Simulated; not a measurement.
## Nudged elastic band of AlH$_{3}$ClF

The run: nudged elastic band of AlH$_{3}$ClF. Method and program: RKS PBE-D4/def2-SVPD.

One setting was made poor on purpose. It belongs to a series of runs on one base structure; here: band between the two ends. Figures and captions count atoms from 1; the log counts them from 0 in places.

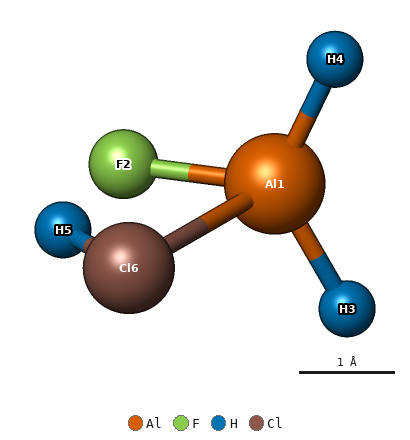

The structure as given in the input (ball-and-stick view, seen at a tilt; atoms are numbered from 1 in the order of the input). Sticks mark near contacts.

Input
```yaml
crystal:
  periodic: [false, false, false]
  atoms:
    - { symbol: Al, position_ang: [-0.61502, 0.336927, -0.362266] }
    - { symbol: F, position_ang: [-0.78236, -0.632699, 1.079463] }
    - { symbol: H, position_ang: [-0.920352, -0.423764, -1.721551] }
    - { symbol: H, position_ang: [-0.598056, 1.905061, -0.116898] }
    - { symbol: H, position_ang: [1.032358, -0.844587, 1.006644] }
    - { symbol: Cl, position_ang: [1.883431, -0.34084, 0.114509] }
basis:
  gaussian: { orbitals: def2-SVPD }
hamiltonian:
  xc: pbe
  dispersion: d4
neb:
  order_check: false
  images: 7
  f_tol: 0.05
  max_iterations: 60
  initial_path: linear
  final_atoms:
    - { symbol: Al, position_ang: [-0.25648848, 0.39859491, -0.52516302] }
    - { symbol: F, position_ang: [-0.50287219, -0.74445563, 1.17987868] }
    - { symbol: H, position_ang: [-0.95121219, -0.46242811, -1.65945659] }
    - { symbol: H, position_ang: [-0.62706567, 1.8651215, -0.05336575] }
    - { symbol: H, position_ang: [0.47470557, -0.87794609, 1.17457593] }
    - { symbol: Cl, position_ang: [1.86293396, -0.17878857, -0.11656826] }
```

Command:
```bash
dft run input.yaml --threads 2 --pin off --max-ram 3072MiB --backend cpu --events-out ev --progress --plain --runs-dir out
```

Log
```
Engine: dft, aarch64-unknown-linux-gnu
Functional definition: PBE
  parameter kappa = 0.804
  parameter beta = 0.06672455060314922
  exchange = pbe_x(kappa = kappa, mu = beta*pi^2/3)
  correlation = pbe_c(beta = beta)
882 factors; their error is unknown
mean field evaluation 1: about -21864.9716 eV, gradient 4.0e1 eV
mean field evaluation 2: about -21849.8243 eV, gradient 1.1e2 eV
mean field evaluation 4: about -21867.8397 eV, gradient 2.7e0 eV
mean field evaluation 8: about -21867.8542 eV, gradient 4.7e-2 eV
mean field evaluation 16: about -21867.8101 eV, gradient 7.7e-5 eV
mean field -21867.81006733 eV, -803.6271974404 hartree, gradient 7.7e-5 eV, S^2 0.000000; 0 other end points of the search recorded, 0 dependent functions left out
the calculation of the forces begins
reference -21867.81011777 eV, -803.6271992941 hartree; 21, 21 occupied and 77, 77 virtual orbitals, 882 factors
882 factors; their error is unknown
mean field evaluation 32: about -21867.9125 eV, gradient 7.7e-5 eV
mean field -21867.91254632 eV, -803.6309634737 hartree, gradient 7.7e-5 eV, S^2 0.000000; 0 other end points of the search recorded, 0 dependent functions left out
[... from here on the field's lines of each further geometry are left out, up to the last ...]
NEB iter   1: max|band force component| = 1.670e0 eV/Å  barrier→ = 0.3408 eV  barrier← = 0.4439 eV  Δτ_max = 0.1517 Å  (229 SCF iters)
NEB iter   2: max|band force component| = 1.318e0 eV/Å  barrier→ = 0.0852 eV  barrier← = 0.1884 eV  Δτ_max = 0.1321 Å  (193 SCF iters)
NEB iter   3: max|band force component| = 6.062e-1 eV/Å  barrier→ = 0.0266 eV  barrier← = 0.1298 eV  Δτ_max = 0.0832 Å  (195 SCF iters)
NEB iter   4: max|band force component| = 2.873e-1 eV/Å  barrier→ = 0.0196 eV  barrier← = 0.1228 eV  CI = image 3  Δτ_max = 0.0250 Å  (194 SCF iters)
NEB iter   5: max|band force component| = 7.431e-2 eV/Å  barrier→ = 0.0184 eV  barrier← = 0.1216 eV  CI = image 3  Δτ_max = 0.0109 Å  (198 SCF iters)
the calculation of the forces begins
reference -21867.90327513 eV, -803.6306227637 hartree; 21, 21 occupied and 77, 77 virtual orbitals, 882 factors
882 factors; their error is unknown
mean field -21867.79001493 eV, -803.6264605281 hartree, gradient 1.4e-5 eV, S^2 0.000000; 1 other end points of the search recorded, 0 dependent functions left out
the calculation of the forces begins
reference -21867.79006378 eV, -803.6264623234 hartree; 21, 21 occupied and 77, 77 virtual orbitals, 882 factors
NEB iter   6: max|band force component| = 3.688e-2 eV/Å  barrier→ = 0.0188 eV  barrier← = 0.1220 eV  CI = image 3  Δτ_max = 0.0000 Å  (380 SCF iters)
```

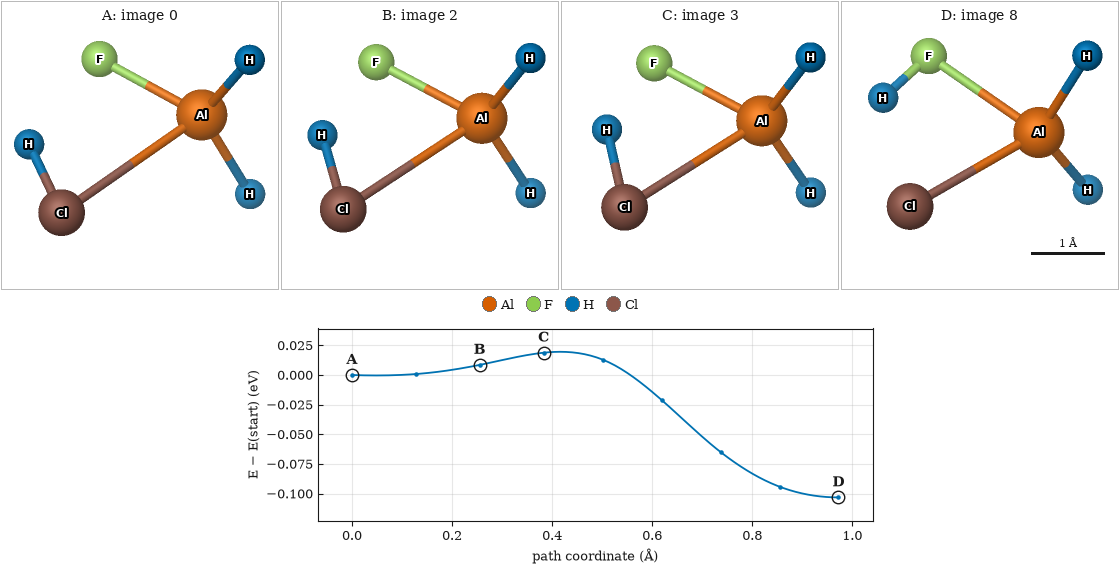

Images of the last band (counted from 0; ball-and-stick, seen at a tilt) above the energy along the path; the line is a cubic interpolation that uses the forces. The highest image is number 3, 0.019 eV above the start and 0.122 eV above the end (the climbing image); the end lies 0.103 eV below the start. The path is 0.97 Å long. The band converged in 6 iterations.

```
Total energy: -21867.88311301 eV, -803.6298818196 hartree
Atom 0 at    -0.474922     0.343104    -0.399665 Å, force    -0.011875    -0.019398     0.030172 eV/Å
Atom 1 at    -0.604870    -0.676112     1.104969 Å, force    -0.018506     0.017329    -0.027150 eV/Å
Atom 2 at    -0.917986    -0.448585    -1.698202 Å, force    -0.002669     0.003146    -0.003921 eV/Å
Atom 3 at    -0.597527     1.890606    -0.083979 Å, force     0.001379     0.002481    -0.004357 eV/Å
Atom 4 at     0.755620    -0.771400     0.962015 Å, force     0.027724    -0.001576     0.001960 eV/Å
Atom 5 at     1.839686    -0.337515     0.114762 Å, force     0.003947    -0.001982     0.003295 eV/Å
Dipole moment:     0.056695     0.024483    -0.047060 e Å
this run last wrote the band of iteration 6 to [file]
```

The last band as extended XYZ (Å, eV, eV/Å)
```
6
Properties=species:S:1:pos:R:3:forces:R:3 image=0 energy=-21867.90186
Al   -0.6150    0.3369   -0.3623    0.0204   0.0101  -0.0137
F    -0.7824   -0.6327    1.0795   -0.0051  -0.0105   0.0092
H    -0.9204   -0.4238   -1.7216   -0.0094   0.0004   0.0025
H    -0.5981    1.9051   -0.1169   -0.0087  -0.0007   0.0007
H     1.0324   -0.8446    1.0066   -0.0252  -0.0071   0.0223
Cl    1.8834   -0.3408    0.1145    0.0281   0.0077  -0.0210
6
Properties=species:S:1:pos:R:3:forces:R:3 image=1 energy=-21867.90104
Al   -0.5746    0.3361   -0.3711   -0.0167  -0.0076   0.0154
F    -0.7248   -0.6472    1.0837   -0.0121   0.0146  -0.0179
H    -0.9202   -0.4308   -1.7160    0.0016   0.0012  -0.0005
H    -0.5941    1.9003   -0.1074    0.0007  -0.0011  -0.0012
H     0.9375   -0.8097    0.9839    0.0198  -0.0046   0.0029
Cl    1.8763   -0.3485    0.1268    0.0068  -0.0024   0.0014
6
Properties=species:S:1:pos:R:3:forces:R:3 image=2 energy=-21867.89334
Al   -0.5279    0.3386   -0.3818   -0.0359  -0.0155   0.0295
F    -0.6657   -0.6587    1.0932   -0.0376   0.0195  -0.0264
H    -0.9143   -0.4418   -1.7063   -0.0007   0.0061  -0.0063
H    -0.5944    1.8961   -0.0946    0.0030   0.0030  -0.0078
H     0.8449   -0.7862    0.9634    0.0553  -0.0061   0.0040
Cl    1.8575   -0.3479    0.1260    0.0159  -0.0070   0.0070
6
Properties=species:S:1:pos:R:3:forces:R:3 image=3 energy=-21867.88306
Al   -0.4749    0.3431   -0.3997   -0.0119  -0.0194   0.0302
F    -0.6049   -0.6761    1.1050   -0.0185   0.0173  -0.0272
H    -0.9180   -0.4486   -1.6982   -0.0027   0.0031  -0.0039
H    -0.5975    1.8906   -0.0840    0.0014   0.0025  -0.0044
H     0.7556   -0.7714    0.9620    0.0277  -0.0016   0.0020
Cl    1.8397   -0.3375    0.1148    0.0039  -0.0020   0.0033
6
Properties=species:S:1:pos:R:3:forces:R:3 image=4 energy=-21867.88884
Al   -0.4227    0.3507   -0.4215    0.0645   0.0258  -0.0521
F    -0.5567   -0.6909    1.1151    0.0511  -0.0451   0.0514
H    -0.9231   -0.4528   -1.6908   -0.0088  -0.0026   0.0017
H    -0.6013    1.8857   -0.0767   -0.0050   0.0000   0.0044
H     0.6740   -0.7716    0.9799   -0.1100  -0.0066   0.0356
Cl    1.8297   -0.3210    0.0939    0.0081   0.0284  -0.0410
6
Properties=species:S:1:pos:R:3:forces:R:3 image=5 energy=-21867.92283
Al   -0.3696    0.3620   -0.4489    0.1426   0.0459  -0.0962
F    -0.5262   -0.7065    1.1308    0.0913  -0.0589   0.0657
H    -0.9254   -0.4551   -1.6857   -0.0146  -0.0070   0.0098
H    -0.6028    1.8819   -0.0719   -0.0109  -0.0057   0.0119
H     0.5949   -0.7820    1.0121   -0.2236  -0.0588   0.1309
Cl    1.8291   -0.3002    0.0635    0.0152   0.0845  -0.1221
6
Properties=species:S:1:pos:R:3:forces:R:3 image=6 energy=-21867.96674
Al   -0.3162    0.3754   -0.4800    0.1365   0.0489  -0.0962
F    -0.5229   -0.7166    1.1447    0.0344  -0.0547   0.0687
H    -0.9213   -0.4549   -1.6855   -0.0093  -0.0029   0.0158
H    -0.5984    1.8798   -0.0725   -0.0089  -0.0123   0.0085
H     0.5251   -0.8082    1.0646   -0.1684  -0.0643   0.1294
Cl    1.8338   -0.2754    0.0286    0.0157   0.0853  -0.1262
6
Properties=species:S:1:pos:R:3:forces:R:3 image=7 energy=-21867.99598
Al   -0.2682    0.3897   -0.5096    0.0657   0.0222  -0.0491
F    -0.5382   -0.7237    1.1566   -0.0092  -0.0224   0.0342
H    -0.9137   -0.4527   -1.6857   -0.0036  -0.0004   0.0059
H    -0.5904    1.8790   -0.0769   -0.0033  -0.0045   0.0042
H     0.4658   -0.8430    1.1260   -0.0597  -0.0413   0.0731
Cl    1.8446   -0.2493   -0.0104    0.0102   0.0464  -0.0683
6
Properties=species:S:1:pos:R:3:forces:R:3 image=8 energy=-21868.00504
Al   -0.2296    0.4017   -0.5352    0.0006   0.0003  -0.0009
F    -0.5590   -0.7267    1.1656    0.0000  -0.0011   0.0006
H    -0.9056   -0.4490   -1.6884    0.0000   0.0000  -0.0001
H    -0.5818    1.8787   -0.0825    0.0001  -0.0001   0.0004
H     0.4148   -0.8826    1.1936   -0.0005   0.0009   0.0006
Cl    1.8612   -0.2219   -0.0533   -0.0003   0.0000  -0.0005
```

Summary

- outcome: converged
- highest image above the start: 0.019 eV
- highest image above the end: 0.122 eV
- hardware: 2 threads of Arm Neoverse V2, 24 GiB of memory available, shared host
- wall time: 53 s (CPU time 100 s)
- peak memory: 0.15 GiB

Remarks

A deliberately poor setting: straight start. Whether the highest image is a saddle point, and of what order, was not checked.
